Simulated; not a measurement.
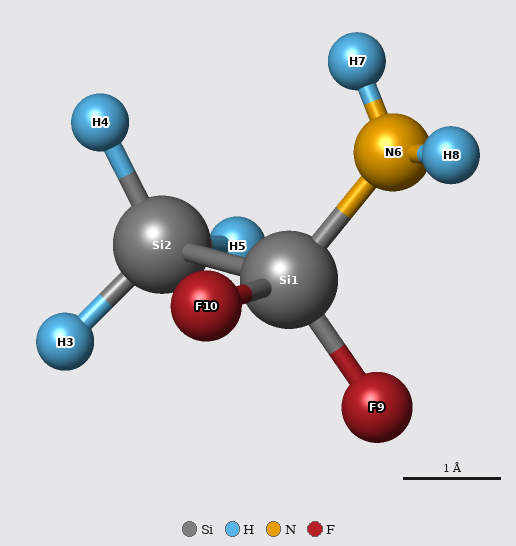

*The structure as given in the input (ball-and-stick view, seen at a tilt; atoms are numbered from 1 in the order of the input).*

Bond lengths as drawn: F–Si 1.61 Å, H–N 1.02 Å, H–Si 1.42 Å, N–Si 1.72 Å and Si–Si 2.26 Å.

## Molecular dynamics, with input and output: Si$_{2}$NH$_{5}$F$_{2}$ (part 1 of 4)

The run: molecular dynamics of Si$_{2}$NH$_{5}$F$_{2}$. Method and program: RHF/STO-3G.

It belongs to a series of runs on one base structure; here: dynamics from the start. Figures and captions count atoms from 1; the log counts them from 0 in places.

The input:
```yaml
crystal:
  periodic: [false, false, false]
  atoms:
    - { symbol: Si, position_ang: [0.075044, 0.093152, 0.018815] }
    - { symbol: Si, position_ang: [0.009145, -0.063849, 2.270177] }
    - { symbol: H, position_ang: [-1.312877, -0.339657, 2.717555] }
    - { symbol: H, position_ang: [0.861967, -1.114756, 2.709452] }
    - { symbol: H, position_ang: [0.446545, 1.152071, 2.864639] }
    - { symbol: "N", position_ang: [1.697285, 0.213736, -0.540008] }
    - { symbol: H, position_ang: [2.394249, -0.400035, -0.122932] }
    - { symbol: H, position_ang: [1.850539, 0.23007, -1.547171] }
    - { symbol: F, position_ang: [-0.709389, 1.376198, -0.557294] }
    - { symbol: F, position_ang: [-0.662007, -1.14693, -0.701233] }
basis:
  gaussian: { orbitals: STO-3G }
hamiltonian:
  xc: hf
md:
  timestep: 0.25
  n_steps: 250
  ensemble: nvt_nose_hoover
  temperature: 500.0
  initial_velocities: maxwell_boltzmann
  seed: 587272
  nose_hoover: { tau: 300.0, chain_length: 3 }
```

Launch command:
```bash
dft run input.yaml --threads 1 --pin off --max-ram 2048MiB --backend cpu --events-out ev --progress --plain --runs-dir out
```

What the program printed:
```
Engine: dft, aarch64-unknown-linux-gnu
Functional definition: HF
  exchange = exact_x
  correlation = 0
528 factors; integrals over basis functions are off by at most 1.2e-5 eV
mean field evaluation 1: about -22419.2922 eV, gradient 2.7e1 eV
mean field evaluation 2: about -22419.3731 eV, gradient 2.7e1 eV
mean field evaluation 4: about -22422.4760 eV, gradient 1.5e0 eV
mean field evaluation 8: about -22422.4905 eV, gradient 2.3e-2 eV
mean field -22422.49054822 eV, -824.0113291369 hartree, gradient 6.0e-5 eV, S^2 0.000000; 0 other end points of the search recorded, 0 dependent functions left out
the calculation of the forces begins
reference -22422.49054822 eV, -824.0113291369 hartree; 29, 29 occupied and 9, 9 virtual orbitals, 528 factors
md step     0: t =     0.00 fs  T =   500.0 K  F+E_penalty+E_count = -22422.49054822 eV  E_kin = 0.517040 eV  conserved = -22421.97350822 eV  (27 SCF iters)
these checks for a lower state are left out or cut short: starts, cluster_reference, orbital_swaps, neighbouring_geometries, increment
528 factors; integrals over basis functions are off by at most 1.2e-5 eV
mean field evaluation 16: about -22422.4879 eV, gradient 9.5e-6 eV
mean field -22422.48794331 eV, -824.0112334083 hartree, gradient 9.4e-6 eV, S^2 0.000000; 0 other end points of the search recorded, 0 dependent functions left out
the calculation of the forces begins
reference -22422.48794331 eV, -824.0112334083 hartree; 29, 29 occupied and 9, 9 virtual orbitals, 528 factors
md step     1: t =     0.25 fs  T =   497.5 K  F+E_penalty+E_count = -22422.48794331 eV  E_kin = 0.514456 eV  conserved = -22421.97348724 eV  (24 SCF iters)
[... from here on the SCF iterations and repeated set-up lines of each step are left out, up to the last step ...]
md step     2: t =     0.50 fs  T =   490.2 K  F+E_penalty+E_count = -22422.48036082 eV  E_kin = 0.506923 eV  conserved = -22421.97343813 eV  (24 SCF iters)
md step     3: t =     0.75 fs  T =   478.9 K  F+E_penalty+E_count = -22422.46857004 eV  E_kin = 0.495203 eV  conserved = -22421.97336735 eV  (24 SCF iters)
md step     4: t =     1.00 fs  T =   464.6 K  F+E_penalty+E_count = -22422.45368323 eV  E_kin = 0.480399 eV  conserved = -22421.97328431 eV  (25 SCF iters)
md step     5: t =     1.25 fs  T =   448.5 K  F+E_penalty+E_count = -22422.43701274 eV  E_kin = 0.463815 eV  conserved = -22421.97319819 eV  (25 SCF iters)
md step     6: t =     1.50 fs  T =   432.1 K  F+E_penalty+E_count = -22422.41992427 eV  E_kin = 0.446807 eV  conserved = -22421.97311767 eV  (25 SCF iters)
md step     7: t =     1.75 fs  T =   416.5 K  F+E_penalty+E_count = -22422.40369698 eV  E_kin = 0.430647 eV  conserved = -22421.97305032 eV  (25 SCF iters)
md step     8: t =     2.00 fs  T =   402.7 K  F+E_penalty+E_count = -22422.38940120 eV  E_kin = 0.416400 eV  conserved = -22421.97300216 eV  (25 SCF iters)
md step     9: t =     2.25 fs  T =   391.5 K  F+E_penalty+E_count = -22422.37780125 eV  E_kin = 0.404825 eV  conserved = -22421.97297734 eV  (25 SCF iters)
md step    10: t =     2.50 fs  T =   383.3 K  F+E_penalty+E_count = -22422.36928903 eV  E_kin = 0.396313 eV  conserved = -22421.97297783 eV  (25 SCF iters)
md step    11: t =     2.75 fs  T =   378.0 K  F+E_penalty+E_count = -22422.36385285 eV  E_kin = 0.390852 eV  conserved = -22421.97300328 eV  (25 SCF iters)
md step    12: t =     3.00 fs  T =   375.2 K  F+E_penalty+E_count = -22422.36108490 eV  E_kin = 0.388037 eV  conserved = -22421.97305080 eV  (25 SCF iters)
md step    13: t =     3.25 fs  T =   374.4 K  F+E_penalty+E_count = -22422.36022939 eV  E_kin = 0.387119 eV  conserved = -22421.97311498 eV  (25 SCF iters)
md step    14: t =     3.50 fs  T =   374.3 K  F+E_penalty+E_count = -22422.36027069 eV  E_kin = 0.387088 eV  conserved = -22421.97318825 eV  (25 SCF iters)
md step    15: t =     3.75 fs  T =   374.1 K  F+E_penalty+E_count = -22422.36005679 eV  E_kin = 0.386802 eV  conserved = -22421.97326098 eV  (25 SCF iters)
md step    16: t =     4.00 fs  T =   372.4 K  F+E_penalty+E_count = -22422.35845030 eV  E_kin = 0.385135 eV  conserved = -22421.97332302 eV  (25 SCF iters)
md step    17: t =     4.25 fs  T =   368.6 K  F+E_penalty+E_count = -22422.35448989 eV  E_kin = 0.381134 eV  conserved = -22421.97336458 eV  (25 SCF iters)
md step    18: t =     4.50 fs  T =   361.8 K  F+E_penalty+E_count = -22422.34754254 eV  E_kin = 0.374175 eV  conserved = -22421.97337809 eV  (25 SCF iters)
md step    19: t =     4.75 fs  T =   352.1 K  F+E_penalty+E_count = -22422.33741941 eV  E_kin = 0.364072 eV  conserved = -22421.97335952 eV  (25 SCF iters)
md step    20: t =     5.00 fs  T =   339.6 K  F+E_penalty+E_count = -22422.32443105 eV  E_kin = 0.351134 eV  conserved = -22421.97331113 eV  (25 SCF iters)
md step    21: t =     5.25 fs  T =   325.1 K  F+E_penalty+E_count = -22422.30935558 eV  E_kin = 0.336131 eV  conserved = -22421.97324012 eV  (40 SCF iters)
md step    22: t =     5.50 fs  T =   309.6 K  F+E_penalty+E_count = -22422.29331921 eV  E_kin = 0.320178 eV  conserved = -22421.97315904 eV  (25 SCF iters)
md step    23: t =     5.75 fs  T =   294.5 K  F+E_penalty+E_count = -22422.27759778 eV  E_kin = 0.304534 eV  conserved = -22421.97308331 eV  (25 SCF iters)
md step    24: t =     6.00 fs  T =   280.8 K  F+E_penalty+E_count = -22422.26337738 eV  E_kin = 0.290372 eV  conserved = -22421.97302758 eV  (25 SCF iters)
md step    25: t =     6.25 fs  T =   269.4 K  F+E_penalty+E_count = -22422.25152777 eV  E_kin = 0.278550 eV  conserved = -22421.97300212 eV  (25 SCF iters)
md step    26: t =     6.50 fs  T =   260.6 K  F+E_penalty+E_count = -22422.24244457 eV  E_kin = 0.269461 eV  conserved = -22421.97301004 eV  (25 SCF iters)
md step    27: t =     6.75 fs  T =   254.3 K  F+E_penalty+E_count = -22422.23600081 eV  E_kin = 0.262983 eV  conserved = -22421.97304668 eV  (25 SCF iters)
md step    28: t =     7.00 fs  T =   250.0 K  F+E_penalty+E_count = -22422.23161853 eV  E_kin = 0.258549 eV  conserved = -22421.97310112 eV  (25 SCF iters)
md step    29: t =     7.25 fs  T =   246.9 K  F+E_penalty+E_count = -22422.22843685 eV  E_kin = 0.255311 eV  conserved = -22421.97315934 eV  (25 SCF iters)
md step    30: t =     7.50 fs  T =   244.0 K  F+E_penalty+E_count = -22422.22552872 eV  E_kin = 0.252357 eV  conserved = -22421.97320795 eV  (25 SCF iters)
md step    31: t =     7.75 fs  T =   240.7 K  F+E_penalty+E_count = -22422.22211002 eV  E_kin = 0.248912 eV  conserved = -22421.97323712 eV  (25 SCF iters)
md step    32: t =     8.00 fs  T =   236.4 K  F+E_penalty+E_count = -22422.21769534 eV  E_kin = 0.244496 eV  conserved = -22421.97324220 eV  (25 SCF iters)
md step    33: t =     8.25 fs  T =   231.1 K  F+E_penalty+E_count = -22422.21217472 eV  E_kin = 0.238997 eV  conserved = -22421.97322377 eV  (25 SCF iters)
md step    34: t =     8.50 fs  T =   225.0 K  F+E_penalty+E_count = -22422.20580909 eV  E_kin = 0.232671 eV  conserved = -22421.97318659 eV  (25 SCF iters)
md step    35: t =     8.75 fs  T =   218.6 K  F+E_penalty+E_count = -22422.19915933 eV  E_kin = 0.226074 eV  conserved = -22421.97313804 eV  (25 SCF iters)
md step    36: t =     9.00 fs  T =   212.7 K  F+E_penalty+E_count = -22422.19297318 eV  E_kin = 0.219943 eV  conserved = -22421.97308631 eV  (25 SCF iters)
md step    37: t =     9.25 fs  T =   208.0 K  F+E_penalty+E_count = -22422.18805606 eV  E_kin = 0.215076 eV  conserved = -22421.97303928 eV  (25 SCF iters)
md step    38: t =     9.50 fs  T =   205.2 K  F+E_penalty+E_count = -22422.18514661 eV  E_kin = 0.212206 eV  conserved = -22421.97300338 eV  (25 SCF iters)
md step    39: t =     9.75 fs  T =   204.9 K  F+E_penalty+E_count = -22422.18481262 eV  E_kin = 0.211896 eV  conserved = -22421.97298317 eV  (25 SCF iters)
md step    40: t =    10.00 fs  T =   207.4 K  F+E_penalty+E_count = -22422.18737577 eV  E_kin = 0.214465 eV  conserved = -22421.97298140 eV  (25 SCF iters)
md step    41: t =    10.25 fs  T =   212.7 K  F+E_penalty+E_count = -22422.19286758 eV  E_kin = 0.219944 eV  conserved = -22421.97299869 eV  (25 SCF iters)
md step    42: t =    10.50 fs  T =   220.5 K  F+E_penalty+E_count = -22422.20101765 eV  E_kin = 0.228063 eV  conserved = -22421.97303389 eV  (25 SCF iters)
md step    43: t =    10.75 fs  T =   230.4 K  F+E_penalty+E_count = -22422.21127146 eV  E_kin = 0.238271 eV  conserved = -22421.97308421 eV  (25 SCF iters)
md step    44: t =    11.00 fs  T =   241.5 K  F+E_penalty+E_count = -22422.22283562 eV  E_kin = 0.249780 eV  conserved = -22421.97314534 eV  (25 SCF iters)
md step    45: t =    11.25 fs  T =   253.0 K  F+E_penalty+E_count = -22422.23474824 eV  E_kin = 0.261632 eV  conserved = -22421.97321175 eV  (25 SCF iters)
md step    46: t =    11.50 fs  T =   263.8 K  F+E_penalty+E_count = -22422.24597082 eV  E_kin = 0.272796 eV  conserved = -22421.97327624 eV  (25 SCF iters)
md step    47: t =    11.75 fs  T =   273.0 K  F+E_penalty+E_count = -22422.25550002 eV  E_kin = 0.282277 eV  conserved = -22421.97333145 eV  (25 SCF iters)
md step    48: t =    12.00 fs  T =   279.7 K  F+E_penalty+E_count = -22422.26248869 eV  E_kin = 0.289234 eV  conserved = -22421.97336957 eV  (25 SCF iters)
md step    49: t =    12.25 fs  T =   283.4 K  F+E_penalty+E_count = -22422.26636864 eV  E_kin = 0.293107 eV  conserved = -22421.97338362 eV  (25 SCF iters)
md step    50: t =    12.50 fs  T =   284.0 K  F+E_penalty+E_count = -22422.26695761 eV  E_kin = 0.293719 eV  conserved = -22421.97336898 eV  (25 SCF iters)
md step    51: t =    12.75 fs  T =   281.7 K  F+E_penalty+E_count = -22422.26452980 eV  E_kin = 0.291343 eV  conserved = -22421.97332451 eV  (25 SCF iters)
md step    52: t =    13.00 fs  T =   277.3 K  F+E_penalty+E_count = -22422.25982846 eV  E_kin = 0.286720 eV  conserved = -22421.97325371 eV  (25 SCF iters)
md step    53: t =    13.25 fs  T =   271.7 K  F+E_penalty+E_count = -22422.25400344 eV  E_kin = 0.280991 eV  conserved = -22421.97316583 eV  (40 SCF iters)
md step    54: t =    13.50 fs  T =   266.5 K  F+E_penalty+E_count = -22422.24846498 eV  E_kin = 0.275552 eV  conserved = -22421.97307436 eV  (25 SCF iters)
md step    55: t =    13.75 fs  T =   262.9 K  F+E_penalty+E_count = -22422.24466914 eV  E_kin = 0.271843 eV  conserved = -22421.97299531 eV  (25 SCF iters)
md step    56: t =    14.00 fs  T =   262.2 K  F+E_penalty+E_count = -22422.24386716 eV  E_kin = 0.271100 eV  conserved = -22421.97294385 eV  (25 SCF iters)
md step    57: t =    14.25 fs  T =   265.1 K  F+E_penalty+E_count = -22422.24687044 eV  E_kin = 0.274125 eV  conserved = -22421.97293054 eV  (25 SCF iters)
md step    58: t =    14.50 fs  T =   271.9 K  F+E_penalty+E_count = -22422.25388732 eV  E_kin = 0.281122 eV  conserved = -22421.97295863 eV  (25 SCF iters)
md step    59: t =    14.75 fs  T =   282.0 K  F+E_penalty+E_count = -22422.26447350 eV  E_kin = 0.291653 eV  conserved = -22421.97302305 eV  (25 SCF iters)
md step    60: t =    15.00 fs  T =   294.7 K  F+E_penalty+E_count = -22422.27761060 eV  E_kin = 0.304711 eV  conserved = -22421.97311172 eV  (25 SCF iters)
md step    61: t =    15.25 fs  T =   308.4 K  F+E_penalty+E_count = -22422.29189276 eV  E_kin = 0.318906 eV  conserved = -22421.97320874 eV  (24 SCF iters)
md step    62: t =    15.50 fs  T =   321.7 K  F+E_penalty+E_count = -22422.30577414 eV  E_kin = 0.332709 eV  conserved = -22421.97329811 eV  (25 SCF iters)
md step    63: t =    15.75 fs  T =   333.3 K  F+E_penalty+E_count = -22422.31781930 eV  E_kin = 0.344697 eV  conserved = -22421.97336699 eV  (25 SCF iters)
md step    64: t =    16.00 fs  T =   342.1 K  F+E_penalty+E_count = -22422.32690552 eV  E_kin = 0.353754 eV  conserved = -22421.97340781 eV  (25 SCF iters)
md step    65: t =    16.25 fs  T =   347.4 K  F+E_penalty+E_count = -22422.33234572 eV  E_kin = 0.359196 eV  conserved = -22421.97341882 eV  (25 SCF iters)
md step    66: t =    16.50 fs  T =   348.9 K  F+E_penalty+E_count = -22422.33392344 eV  E_kin = 0.360802 eV  conserved = -22421.97340277 eV  (25 SCF iters)
md step    67: t =    16.75 fs  T =   347.0 K  F+E_penalty+E_count = -22422.33185310 eV  E_kin = 0.358781 eV  conserved = -22421.97336574 eV  (25 SCF iters)
md step    68: t =    17.00 fs  T =   342.0 K  F+E_penalty+E_count = -22422.32668784 eV  E_kin = 0.353679 eV  conserved = -22421.97331555 eV  (25 SCF iters)
md step    69: t =    17.25 fs  T =   334.8 K  F+E_penalty+E_count = -22422.31920020 eV  E_kin = 0.346260 eV  conserved = -22421.97325964 eV  (25 SCF iters)
md step    70: t =    17.50 fs  T =   326.3 K  F+E_penalty+E_count = -22422.31026079 eV  E_kin = 0.337388 eV  conserved = -22421.97320504 eV  (25 SCF iters)
md step    71: t =    17.75 fs  T =   317.1 K  F+E_penalty+E_count = -22422.30072756 eV  E_kin = 0.327915 eV  conserved = -22421.97315715 eV  (25 SCF iters)
md step    72: t =    18.00 fs  T =   308.1 K  F+E_penalty+E_count = -22422.29135719 eV  E_kin = 0.318594 eV  conserved = -22421.97311994 eV  (25 SCF iters)
md step    73: t =    18.25 fs  T =   299.8 K  F+E_penalty+E_count = -22422.28274038 eV  E_kin = 0.310013 eV  conserved = -22421.97309585 eV  (24 SCF iters)
md step    74: t =    18.50 fs  T =   292.6 K  F+E_penalty+E_count = -22422.27526141 eV  E_kin = 0.302556 eV  conserved = -22421.97308591 eV  (25 SCF iters)
md step    75: t =    18.75 fs  T =   286.6 K  F+E_penalty+E_count = -22422.26908048 eV  E_kin = 0.296383 eV  conserved = -22421.97308993 eV  (25 SCF iters)
md step    76: t =    19.00 fs  T =   281.8 K  F+E_penalty+E_count = -22422.26413727 eV  E_kin = 0.291435 eV  conserved = -22421.97310646 eV  (25 SCF iters)
md step    77: t =    19.25 fs  T =   278.0 K  F+E_penalty+E_count = -22422.26017517 eV  E_kin = 0.287458 eV  conserved = -22421.97313278 eV  (25 SCF iters)
md step    78: t =    19.50 fs  T =   274.7 K  F+E_penalty+E_count = -22422.25678629 eV  E_kin = 0.284049 eV  conserved = -22421.97316494 eV  (25 SCF iters)
md step    79: t =    19.75 fs  T =   271.5 K  F+E_penalty+E_count = -22422.25347596 eV  E_kin = 0.280717 eV  conserved = -22421.97319788 eV  (25 SCF iters)
md step    80: t =    20.00 fs  T =   267.8 K  F+E_penalty+E_count = -22422.24974397 eV  E_kin = 0.276969 eV  conserved = -22421.97322585 eV  (25 SCF iters)
md step    81: t =    20.25 fs  T =   263.4 K  F+E_penalty+E_count = -22422.24517531 eV  E_kin = 0.272395 eV  conserved = -22421.97324310 eV  (25 SCF iters)
md step    82: t =    20.50 fs  T =   258.0 K  F+E_penalty+E_count = -22422.23952868 eV  E_kin = 0.266758 eV  conserved = -22421.97324523 eV  (25 SCF iters)
md step    83: t =    20.75 fs  T =   251.5 K  F+E_penalty+E_count = -22422.23280511 eV  E_kin = 0.260062 eV  conserved = -22421.97322978 eV  (25 SCF iters)
md step    84: t =    21.00 fs  T =   244.3 K  F+E_penalty+E_count = -22422.22527977 eV  E_kin = 0.252580 eV  conserved = -22421.97319810 eV  (25 SCF iters)
md step    85: t =    21.25 fs  T =   236.8 K  F+E_penalty+E_count = -22422.21747828 eV  E_kin = 0.244832 eV  conserved = -22421.97315538 eV  (25 SCF iters)
md step    86: t =    21.50 fs  T =   229.7 K  F+E_penalty+E_count = -22422.21009191 eV  E_kin = 0.237502 eV  conserved = -22421.97311033 eV  (40 SCF iters)
md step    87: t =    21.75 fs  T =   223.7 K  F+E_penalty+E_count = -22422.20383890 eV  E_kin = 0.231297 eV  conserved = -22421.97307351 eV  (25 SCF iters)
md step    88: t =    22.00 fs  T =   219.3 K  F+E_penalty+E_count = -22422.19929869 eV  E_kin = 0.226786 eV  conserved = -22421.97305533 eV  (25 SCF iters)
md step    89: t =    22.25 fs  T =   216.9 K  F+E_penalty+E_count = -22422.19675663 eV  E_kin = 0.224248 eV  conserved = -22421.97306203 eV  (25 SCF iters)
md step    90: t =    22.50 fs  T =   216.2 K  F+E_penalty+E_count = -22422.19610650 eV  E_kin = 0.223577 eV  conserved = -22421.97309431 eV  (25 SCF iters)
md step    91: t =    22.75 fs  T =   216.9 K  F+E_penalty+E_count = -22422.19684090 eV  E_kin = 0.224270 eV  conserved = -22421.97314674 eV  (25 SCF iters)
md step    92: t =    23.00 fs  T =   218.1 K  F+E_penalty+E_count = -22422.19813781 eV  E_kin = 0.225517 eV  conserved = -22421.97320844 eV  (25 SCF iters)
md step    93: t =    23.25 fs  T =   218.9 K  F+E_penalty+E_count = -22422.19902608 eV  E_kin = 0.226359 eV  conserved = -22421.97326666 eV  (25 SCF iters)
md step    94: t =    23.50 fs  T =   218.4 K  F+E_penalty+E_count = -22422.19858467 eV  E_kin = 0.225887 eV  conserved = -22421.97330934 eV  (25 SCF iters)
md step    95: t =    23.75 fs  T =   216.1 K  F+E_penalty+E_count = -22422.19612873 eV  E_kin = 0.223424 eV  conserved = -22421.97332848 eV  (24 SCF iters)
md step    96: t =    24.00 fs  T =   211.4 K  F+E_penalty+E_count = -22422.19133850 eV  E_kin = 0.218653 eV  conserved = -22421.97332135 eV  (24 SCF iters)
md step    97: t =    24.25 fs  T =   204.7 K  F+E_penalty+E_count = -22422.18430824 eV  E_kin = 0.211666 eV  conserved = -22421.97328941 eV  (25 SCF iters)
md step    98: t =    24.50 fs  T =   196.3 K  F+E_penalty+E_count = -22422.17551841 eV  E_kin = 0.202938 eV  conserved = -22421.97323904 eV  (25 SCF iters)
md step    99: t =    24.75 fs  T =   186.9 K  F+E_penalty+E_count = -22422.16574258 eV  E_kin = 0.193234 eV  conserved = -22421.97317861 eV  (25 SCF iters)
md step   100: t =    25.00 fs  T =   177.4 K  F+E_penalty+E_count = -22422.15591979 eV  E_kin = 0.183484 eV  conserved = -22421.97311674 eV  (25 SCF iters)
md step   101: t =    25.25 fs  T =   168.9 K  F+E_penalty+E_count = -22422.14701910 eV  E_kin = 0.174650 eV  conserved = -22421.97306112 eV  (25 SCF iters)
md step   102: t =    25.50 fs  T =   162.1 K  F+E_penalty+E_count = -22422.13991737 eV  E_kin = 0.167602 eV  conserved = -22421.97301765 eV  (25 SCF iters)
md step   103: t =    25.75 fs  T =   157.7 K  F+E_penalty+E_count = -22422.13530433 eV  E_kin = 0.163026 eV  conserved = -22421.97299008 eV  (25 SCF iters)
md step   104: t =    26.00 fs  T =   156.0 K  F+E_penalty+E_count = -22422.13361994 eV  E_kin = 0.161361 eV  conserved = -22421.97298034 eV  (24 SCF iters)
md step   105: t =    26.25 fs  T =   157.4 K  F+E_penalty+E_count = -22422.13502284 eV  E_kin = 0.162766 eV  conserved = -22421.97298851 eV  (25 SCF iters)
md step   106: t =    26.50 fs  T =   161.6 K  F+E_penalty+E_count = -22422.13938682 eV  E_kin = 0.167116 eV  conserved = -22421.97301334 eV  (25 SCF iters)
md step   107: t =    26.75 fs  T =   168.3 K  F+E_penalty+E_count = -22422.14631994 eV  E_kin = 0.174021 eV  conserved = -22421.97305244 eV  (25 SCF iters)
md step   108: t =    27.00 fs  T =   176.8 K  F+E_penalty+E_count = -22422.15520292 eV  E_kin = 0.182865 eV  conserved = -22421.97310241 eV  (25 SCF iters)
md step   109: t =    27.25 fs  T =   186.5 K  F+E_penalty+E_count = -22422.16524412 eV  E_kin = 0.192863 eV  conserved = -22421.97315895 eV  (25 SCF iters)
md step   110: t =    27.50 fs  T =   196.4 K  F+E_penalty+E_count = -22422.17554948 eV  E_kin = 0.203123 eV  conserved = -22421.97321695 eV  (25 SCF iters)
md step   111: t =    27.75 fs  T =   205.7 K  F+E_penalty+E_count = -22422.18520544 eV  E_kin = 0.212740 eV  conserved = -22421.97327067 eV  (25 SCF iters)
md step   112: t =    28.00 fs  T =   213.6 K  F+E_penalty+E_count = -22422.19337111 eV  E_kin = 0.220877 eV  conserved = -22421.97331412 eV  (25 SCF iters)
md step   113: t =    28.25 fs  T =   219.4 K  F+E_penalty+E_count = -22422.19937316 eV  E_kin = 0.226867 eV  conserved = -22421.97334181 eV  (25 SCF iters)
md step   114: t =    28.50 fs  T =   222.7 K  F+E_penalty+E_count = -22422.20279257 eV  E_kin = 0.230294 eV  conserved = -22421.97334937 eV  (25 SCF iters)
md step   115: t =    28.75 fs  T =   223.4 K  F+E_penalty+E_count = -22422.20352981 eV  E_kin = 0.231063 eV  conserved = -22421.97333493 eV  (25 SCF iters)
md step   116: t =    29.00 fs  T =   221.9 K  F+E_penalty+E_count = -22422.20183188 eV  E_kin = 0.229416 eV  conserved = -22421.97329983 eV  (25 SCF iters)
md step   117: t =    29.25 fs  T =   218.5 K  F+E_penalty+E_count = -22422.19826834 eV  E_kin = 0.225920 eV  conserved = -22421.97324905 eV  (25 SCF iters)
md step   118: t =    29.50 fs  T =   214.1 K  F+E_penalty+E_count = -22422.19365026 eV  E_kin = 0.221377 eV  conserved = -22421.97319091 eV  (25 SCF iters)
```

The run behind this (10 atoms in its input) took 2.4 min of wall time on one thread of Arm Neoverse V2, with a peak memory of 0.084 GiB. The host was shared, so the time is rough. The program was a development build.
